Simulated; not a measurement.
## BSiH4 (SMILES B[SiH2]): the energy, rung by rung

BSiH4 has 6 atoms, charge 0, and is taken as a doublet. SMILES: `B[SiH2]`. The shape is that of a GFN2-xTB optimisation.

```jsonl
{"atom": "B", "x (Å)": "-0.0037", "y (Å)": "-1.0372", "z (Å)": "0.1147"}
{"atom": "Si", "x (Å)": "0.0044", "y (Å)": "0.8296", "z (Å)": "-0.0920"}
{"atom": "H", "x (Å)": "-0.7310", "y (Å)": "-1.5643", "z (Å)": "0.8763"}
{"atom": "H", "x (Å)": "0.7175", "y (Å)": "-1.7251", "z (Å)": "-0.5125"}
{"atom": "H", "x (Å)": "0.8281", "y (Å)": "1.6590", "z (Å)": "-0.9881"}
{"atom": "H", "x (Å)": "-0.8153", "y (Å)": "1.8380", "z (Å)": "0.6016"}
```

Each level gives the energy change with the B1–H3 bond stretched from 1.178 to 1.472 Å (eV). The values are calculated.

```tsv
level	kind	program	value (eV)	less FCI/STO-3G	CPU time (all runs)
UPBE/STO-3G	GGA	unnamed code	0.87	+0.01	5 s
U-r2SCAN/STO-3G	meta-GGA	unnamed code	0.95	+0.09	13 s
U-r2SCAN0/STO-3G	hybrid meta-GGA	unnamed code	1.03	+0.17	15 s
UHSE06/STO-3G	range-separated hybrid	unnamed code	0.98	+0.12	7.9 s
UB2PLYP/STO-3G	double hybrid	unnamed code	0.98	+0.12	7.3 s
RPA@PBE/STO-3G	RPA	unnamed code	0.81	-0.05	6.5 s
UMP2/STO-3G	perturbation theory	unnamed code	0.98	+0.12	0.38 s
UCCSD(T)/STO-3G	coupled cluster or CI	unnamed code	0.86	0.00	0.86 s
UCCSDT/STO-3G	coupled cluster or CI	unnamed code	0.86	0.00	2.7 s
FCI/STO-3G	exact in the basis	unnamed code	0.86	0.00	16 s
```

FCI/STO-3G is exact within its basis and frozen core, so for wave-function methods in that basis the difference is their error; functionals converge differently with the basis, so for them it is only a difference. The first shape isn't each level's own minimum. The values span 0.81 to 1.03 eV. All rows use very small basis sets, so even the best lies far from the true value. CPU times are rough (shared hosts): they show what a rung costs within a factor of a few.

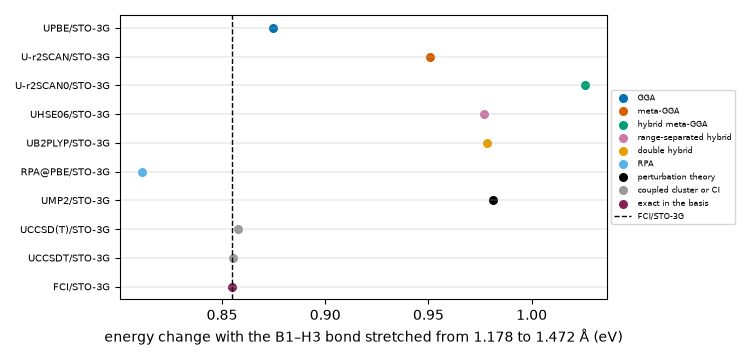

The values of the table, level by level.

Hardware for the timed runs behind this: one thread of Intel Xeon Platinum 8259CL (Skylake/Cascade Lake). The machines were shared, and the program was a development build.
